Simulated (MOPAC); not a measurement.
## Frequency calculation, with input and output: GeH3SCl (part 1 of 2)

The run: frequency calculation of GeH3SCl, SMILES [SH][GeH2][Cl]. Method and program: PM7, closed shell, dispersion built in (MOPAC 23.2.5).

The geometry was optimised with PM7.

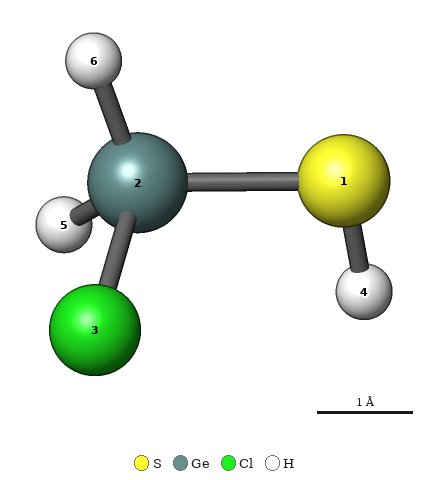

Fig. 1: The input geometry (ball-and-stick view, seen at a tilt; atoms are numbered from 1 in the order of the input). Sticks mark near contacts. Bond lengths as drawn: Cl–Ge 2.19 Å, Ge–H 1.50 to 1.51 Å, Ge–S 2.18 Å and H–S 1.34 Å.

### Input file (run.mop)
```
THERMO FORCE SINGLET PM7 AUX(PRECISION=6) T=10M THREADS=1


S -1.182792 1 -1.269402 1 -0.086431 1
Ge 0.471000 1 0.098198 1 0.289800 1
Cl -0.399177 1 2.108098 1 0.332760 1
H -1.480547 1 -0.982435 1 -1.363956 1
H 1.503200 1 0.196001 1 -0.795217 1
H 1.008920 1 -0.116880 1 1.679775 1
```

Machine: 1 thread of Arm Neoverse V2, 24 GiB of memory available, shared host.

Launch command:
```bash
mopac run.mop
```

### Output
```
MOPAC v23.2.5
PM7 CALCULATION RESULTS

 *  PM7        - The PM7 Hamiltonian to be used
 *  SINGLET    - SPIN STATE DEFINED AS A SINGLET
 *  FORCE      - FORCE CALCULATION SPECIFIED
 *  THREADS=1  - MULTI-THREADING NOT USED
 *  AUX        - OUTPUT AUXILIARY INFORMATION
 *  THERMO     - THERMODYNAMIC QUANTITIES TO BE CALCULATED
THERMO FORCE SINGLET PM7 AUX(PRECISION=6) T=10M THREADS=1

   ATOM   CHEMICAL          X               Y               Z
  NUMBER   SYMBOL      (ANGSTROMS)     (ANGSTROMS)     (ANGSTROMS)

     1       S         -1.18279200  *  -1.26940200  *  -0.08643100  *
     2      Ge          0.47100000  *   0.09819800  *   0.28980000  *
     3      Cl         -0.39917700  *   2.10809800  *   0.33276000  *
     4       H         -1.48054700  *  -0.98243500  *  -1.36395600  *
     5       H          1.50320000  *   0.19600100  *  -0.79521700  *
     6       H          1.00892000  *  -0.11688000  *   1.67977500  *

          CARTESIAN COORDINATES

    NO.       ATOM           X           Y           Z

     1         S         -1.1828     -1.2694     -0.0864
     2        Ge          0.4710      0.0982      0.2898
     3        Cl         -0.3992      2.1081      0.3328
     4         H         -1.4805     -0.9824     -1.3640
     5         H          1.5032      0.1960     -0.7952
     6         H          1.0089     -0.1169      1.6798

           Empirical Formula: H3 S Ge Cl  =     6 atoms

      MOLECULAR POINT GROUP   :   C1

 SINGLET STATE CALCULATION

      RHF CALCULATION, NO. OF DOUBLY OCCUPIED LEVELS = 10

          HEAT OF FORMATION =     -22.636835 KCALS/MOLE

          CARTESIAN COORDINATE DERIVATIVES

   NUMBER  ATOM         X            Y            Z

     1       S     -0.001224    -0.001380    -0.018512
     2      Ge     -0.002121     0.003578    -0.000204
     3      Cl      0.005215    -0.003837    -0.010971
     4       H      0.005194    -0.005009     0.021572
     5       H     -0.000412     0.012821     0.005446
     6       H     -0.006655    -0.006175     0.002668

 DIPOLE           X         Y         Z       TOTAL
 POINT-CHG.     0.555    -3.154    -0.961     3.343
 HYBRID         0.034     0.443    -0.271     0.520
 SUM            0.588    -2.711    -1.232     3.035

          GRADIENT NORM =   0.03643

          MOLECULAR WEIGHT =  143.13

          ROTATIONAL CONSTANTS IN CM(-1)

          A =    0.23901051   B =    0.07897527   C =    0.06140539

           PRINCIPAL MOMENTS OF INERTIA IN UNITS OF 10**(-40)*GRAM-CM**2

          A =      117.1193   B =      354.4496   C =      455.8680

          ORIENTATION OF MOLECULE IN FORCE CALCULATION

    NO.       ATOM         X         Y         Z

     1          S      -1.8325   -0.5167    0.0082
     2         Ge       0.3463   -0.5167    0.0082
     3         Cl       0.9548    1.5877    0.0082
     4          H      -2.0990   -0.0685   -1.2292
     5          H       1.0038   -1.0624   -1.2255
     6          H       0.8596   -1.0646    1.3136

    FIRST DERIVATIVES WILL BE USED IN THE CALCULATION OF SECOND DERIVATIVES

          ESTIMATED TIME TO COMPLETE CALCULATION =        0.00 SECONDS

    FOR POINT-GROUP C1   THERE ARE   1 UNIQUE SYMMETRY FUNCTIONS.

 STEP:   1 TIME =     0.00 SECS, INTEGRAL =      0.00 TIME LEFT:    600.00
 STEP:   2 TIME =     0.01 SECS, INTEGRAL =      0.01 TIME LEFT:    599.99
 STEP:   3 TIME =     0.01 SECS, INTEGRAL =      0.02 TIME LEFT:    599.98
 STEP:   4 TIME =     0.00 SECS, INTEGRAL =      0.02 TIME LEFT:    599.98
 STEP:   5 TIME =     0.00 SECS, INTEGRAL =      0.02 TIME LEFT:    599.98
 STEP:   6 TIME =     0.01 SECS, INTEGRAL =      0.02 TIME LEFT:    599.98
 STEP:   7 TIME =     0.01 SECS, INTEGRAL =      0.03 TIME LEFT:    599.97
 STEP:   8 TIME =     0.00 SECS, INTEGRAL =      0.03 TIME LEFT:    599.97
 STEP:   9 TIME =     0.00 SECS, INTEGRAL =      0.03 TIME LEFT:    599.97
 STEP:  10 TIME =     0.01 SECS, INTEGRAL =      0.04 TIME LEFT:    599.96
 STEP:  11 TIME =     0.01 SECS, INTEGRAL =      0.05 TIME LEFT:    599.95
 STEP:  12 TIME =     0.00 SECS, INTEGRAL =      0.05 TIME LEFT:    599.95
 STEP:  13 TIME =     0.00 SECS, INTEGRAL =      0.05 TIME LEFT:    599.95
 STEP:  14 TIME =     0.01 SECS, INTEGRAL =      0.05 TIME LEFT:    599.95
 STEP:  15 TIME =     0.00 SECS, INTEGRAL =      0.05 TIME LEFT:    599.95
 STEP:  16 TIME =     0.00 SECS, INTEGRAL =      0.05 TIME LEFT:    599.95
 STEP:  17 TIME =     0.01 SECS, INTEGRAL =      0.06 TIME LEFT:    599.94
 STEP:  18 TIME =     0.00 SECS, INTEGRAL =      0.06 TIME LEFT:    599.94

(To convert to Hartree/Bohr^2, multiply by (10^(-21) x N x a0^2)/(4.184 x 627.51) =  0.0642)

           FORCE MATRIX IN MILLIDYNES/ANGSTROM

                  S  1      Ge  2      Cl  3       H  4       H  5       H  6
 ------------------------------------------------------------------------------
     S    1   3.824067
    Ge    2   1.504830   4.790183
    Cl    3   0.271603   1.722979   2.319611
     H    4   2.740323   0.234658   0.012909   2.807638
     H    5   0.341784   2.057278   0.272885   0.022212   2.543716
     H    6   0.297232   2.025251   0.261951   0.055606   0.325535   2.512743

          HEAT OF FORMATION =     -22.636835 KCALS/MOLE

          ZERO POINT ENERGY      14.709 KCAL/MOL

         NOTE: SYSTEM IS NOT A GROUND STATE, THEREFORE ZERO POINT
         ENERGY IS NOT MEANINGFULL. ZERO POINT ENERGY PRINTED
         DOES NOT INCLUDE THE  1 IMAGINARY FREQUENCIES

           NORMAL COORDINATE ANALYSIS (Total motion = 1 Angstrom)

   Root No.       1         2         3         4         5         6         7         8

                 1 A       2 A       3 A       4 A       5 A       6 A       7 A       8 A

                -532.6     120.8     365.7     380.4     398.6     556.7     671.1     694.5

           1    0.0045   -0.0596    0.1608    0.1319    0.0275   -0.0013   -0.0207   -0.0014
           2   -0.0256   -0.2014    0.0012    0.0054   -0.0022   -0.0036   -0.0040   -0.0090
           3   -0.0202   -0.0012    0.0061    0.0116   -0.0124   -0.0014    0.0115    0.0114
           4    0.0003   -0.0670   -0.0999   -0.0398   -0.0127   -0.0019   -0.0018   -0.0005
           5    0.0011    0.0886   -0.0807    0.0564    0.0089    0.0007    0.0012    0.0027
           6    0.0095   -0.0019   -0.0059   -0.0140    0.0170   -0.0048   -0.0043   -0.0038
           7    0.0005    0.1990    0.0480   -0.0378   -0.0045   -0.0006    0.0005    0.0010
           8    0.0004    0.0041    0.1567   -0.1159   -0.0171   -0.0012   -0.0133    0.0135
           9   -0.0143    0.0047    0.0021    0.0078   -0.0108    0.0101   -0.0026   -0.0022
          10   -0.1598   -0.1491    0.0930   -0.0227    0.1443    0.1719    0.3407    0.3617
          11    0.7336   -0.2536   -0.0054   -0.0472    0.0446    0.0741    0.1131    0.0942
          12    0.4142    0.0008    0.0169    0.0309   -0.0289   -0.0205   -0.0497   -0.0571
          13    0.0214   -0.0662    0.2392    0.2247   -0.2227   -0.2240    0.3234   -0.0775
          14   -0.0095    0.0543    0.1022   -0.1949    0.2021   -0.2988    0.2498   -0.2061
          15    0.0237    0.0070    0.0873    0.2212   -0.2117    0.0157    0.0638    0.0547
          16   -0.0458   -0.0637    0.0568   -0.1992    0.2759    0.2548    0.1103   -0.2414
          17   -0.0044    0.0766    0.1600    0.0841   -0.2124    0.3296    0.1424   -0.2696
          18    0.0250   -0.0015    0.0522    0.1119   -0.2061    0.0401    0.0221   -0.0112

   Root No.       9        10        11        12

                 9 A      10 A      11 A      12 A

                 770.2    1968.6    2162.4    2200.1

           1   -0.0110    0.0002    0.0021   -0.0074
           2    0.0022    0.0001    0.0003    0.0120
           3   -0.0028   -0.0010   -0.0009   -0.0224
           4   -0.0026    0.0005    0.0037   -0.0006
           5    0.0030    0.0001   -0.0037    0.0003
           6    0.0005   -0.0102   -0.0002   -0.0017
           7    0.0014    0.0000   -0.0002   -0.0000
           8    0.0065   -0.0000   -0.0014    0.0001
           9    0.0005   -0.0007    0.0000    0.0016
          10   -0.0943   -0.0135    0.0122    0.2533
          11   -0.0192    0.0011   -0.0150   -0.3833
          12    0.0134   -0.0053    0.0316    0.7731
          13    0.2607   -0.2188   -0.2009    0.0104
          14   -0.2574    0.1865    0.1673   -0.0074
          15    0.2284    0.3724    0.4180   -0.0280
          16    0.3206    0.1871   -0.1410    0.0162
          17   -0.2370   -0.1969    0.1550   -0.0164
          18   -0.2065    0.4235   -0.4106    0.0327

           MASS-WEIGHTED COORDINATE ANALYSIS (NORMAL COORDINATES)

   Root No.       1         2         3         4         5         6         7         8

                 1 A       2 A       3 A       4 A       5 A       6 A       7 A       8 A

                -532.6     120.8     365.7     380.4     398.6     556.7     671.1     694.5

           1    0.0287   -0.1726    0.5174    0.5806    0.2435   -0.0120   -0.1945   -0.0139
           2   -0.1624   -0.5833    0.0040    0.0236   -0.0196   -0.0336   -0.0375   -0.0874
           3   -0.1287   -0.0033    0.0197    0.0510   -0.1102   -0.0135    0.1076    0.1100
           4    0.0031   -0.2921   -0.4834   -0.2639   -0.1690   -0.0276   -0.0259   -0.0067
           5    0.0104    0.3863   -0.3904    0.3738    0.1183    0.0099    0.0176    0.0389
           6    0.0910   -0.0082   -0.0287   -0.0926    0.2261   -0.0680   -0.0607   -0.0545
           7    0.0033    0.6063    0.1622   -0.1749   -0.0421   -0.0063    0.0050    0.0104
           8    0.0028    0.0125    0.5301   -0.5364   -0.1598   -0.0118   -0.1311    0.1377
           9   -0.0958    0.0144    0.0072    0.0361   -0.1004    0.1002   -0.0257   -0.0227
          10   -0.1801   -0.0766    0.0530   -0.0177    0.2268    0.2880    0.5664    0.6198
          11    0.8267   -0.1302   -0.0031   -0.0368    0.0701    0.1241    0.1881    0.1614
          12    0.4668    0.0004    0.0096    0.0241   -0.0454   -0.0343   -0.0827   -0.0978
          13    0.0241   -0.0340    0.1364    0.1755   -0.3500   -0.3753    0.5376   -0.1329
          14   -0.0107    0.0279    0.0583   -0.1522    0.3177   -0.5004    0.4152   -0.3532
          15    0.0267    0.0036    0.0498    0.1727   -0.3328    0.0263    0.1061    0.0937
          16   -0.0516   -0.0327    0.0324   -0.1555    0.4337    0.4268    0.1833   -0.4136
          17   -0.0049    0.0393    0.0913    0.0656   -0.3339    0.5520    0.2367   -0.4621
          18    0.0281   -0.0008    0.0298    0.0874   -0.3239    0.0671    0.0367   -0.0192

   Root No.       9        10        11        12

                 9 A      10 A      11 A      12 A

                 770.2    1968.6    2162.4    2200.1

           1   -0.0972    0.0017    0.0174   -0.0459
           2    0.0196    0.0007    0.0022    0.0738
           3   -0.0245   -0.0083   -0.0073   -0.1384
           4   -0.0347    0.0064    0.0469   -0.0055
           5    0.0397    0.0012   -0.0465    0.0029
           6    0.0065   -0.1246   -0.0022   -0.0156
           7    0.0130    0.0002   -0.0016   -0.0001
           8    0.0608   -0.0000   -0.0120    0.0008
           9    0.0047   -0.0059    0.0004    0.0104
          10   -0.1483   -0.0194    0.0180    0.2774
          11   -0.0302    0.0016   -0.0221   -0.4198
          12    0.0211   -0.0076    0.0467    0.8466
          13    0.4099   -0.3151   -0.2964    0.0114
          14   -0.4047    0.2686    0.2470   -0.0081
          15    0.3592    0.5363    0.6169   -0.0307
          16    0.5042    0.2695   -0.2081    0.0177
          17   -0.3728   -0.2835    0.2288   -0.0180
          18   -0.3248    0.6098   -0.6059    0.0358

          DESCRIPTION OF VIBRATIONS

 VIBRATION          1    1A          ATOM PAIR     ENERGY CONTRIBUTION    RADIAL
 FREQUENCY          -532.55         S 1 -- H 4        -101.5% (-99.9%)      2.3%
 TRANSITION DIPOLE   0.5428         Ge2 -- H 6          -0.6% ( -7.6%)     63.6%
 TRAVEL (Ang.)       0.3654         S 1 -- Ge2          -0.3% ( -5.9%)      0.8%
 REDUCED MASS        0.9483         Ge2 -- H 5          -0.3% ( -5.4%)     96.9%
 EFFECTIVE MASS      1.1036
 FORCE CONSTANT     -0.1585

 VIBRATION          2    2A          ATOM PAIR     ENERGY CONTRIBUTION    RADIAL
 FREQUENCY           120.77         S 1 -- Ge2         +33.6% (125.7%)      1.5%
 TRANSITION DIPOLE   0.6199         Ge2 -- Cl3         +22.0% (101.8%)      1.3%
 TRAVEL (Ang.)       0.2058         Ge2 -- H 6         +18.0% ( 91.9%)     26.0%
 REDUCED MASS       13.1863         Ge2 -- H 5         +17.2% ( 90.0%)     28.0%
 EFFECTIVE MASS     83.4396
 FORCE CONSTANT      0.1133

 VIBRATION          3    3A          ATOM PAIR     ENERGY CONTRIBUTION    RADIAL
 FREQUENCY           365.71         Ge2 -- Cl3         +33.4% ( 80.1%)     89.4%
 TRANSITION DIPOLE   2.1752         S 1 -- Ge2         +31.7% ( 78.0%)     86.4%
 TRAVEL (Ang.)       0.1057         Ge2 -- H 5         +12.5% ( 49.0%)      0.3%
 REDUCED MASS       16.5187         S 1 -- H 4         +12.1% ( 48.2%)      4.5%
 EFFECTIVE MASS     47.4214         Ge2 -- H 6         +10.3% ( 44.5%)      0.5%
 FORCE CONSTANT      1.3016

 VIBRATION          4    4A          ATOM PAIR     ENERGY CONTRIBUTION    RADIAL
 FREQUENCY           380.42         S 1 -- Ge2         +28.5% ( 71.3%)     83.3%
 TRANSITION DIPOLE   0.5089         Ge2 -- Cl3         +26.6% ( 68.8%)     84.6%
 TRAVEL (Ang.)       0.1282         Ge2 -- H 5         +19.2% ( 58.4%)      5.1%
 REDUCED MASS       10.7905         S 1 -- H 4         +16.2% ( 53.7%)      4.2%
 EFFECTIVE MASS     38.4628
 FORCE CONSTANT      0.9201

 VIBRATION          5    5A          ATOM PAIR     ENERGY CONTRIBUTION    RADIAL
 FREQUENCY           398.62         Ge2 -- H 6         +47.2% (102.9%)      1.3%
 TRANSITION DIPOLE   0.1118         Ge2 -- H 5         +37.4% ( 91.6%)     24.6%
 TRAVEL (Ang.)       0.3864         S 1 -- H 4          +6.8% ( 39.0%)      5.6%
 REDUCED MASS        1.1329         S 1 -- Ge2          +5.5% ( 35.1%)     56.3%
 EFFECTIVE MASS      8.9643
 FORCE CONSTANT      0.1061

 VIBRATION          6    6A          ATOM PAIR     ENERGY CONTRIBUTION    RADIAL
 FREQUENCY           556.74         Ge2 -- H 6         +49.2% ( 77.7%)      1.1%
 TRANSITION DIPOLE   0.1709         Ge2 -- H 5         +39.7% ( 69.8%)      0.5%
 TRAVEL (Ang.)       0.5408         S 1 -- H 4         +10.9% ( 36.5%)      0.1%
 REDUCED MASS        0.4141         Ge2 -- Cl3          +0.1% (  4.1%)      0.8%
 EFFECTIVE MASS      1.3004
 FORCE CONSTANT      0.0756
```

Run time: the MOPAC run behind this (6 atoms in its input) took 0.14 s on one thread of Arm Neoverse V2. The machine was shared with other jobs.
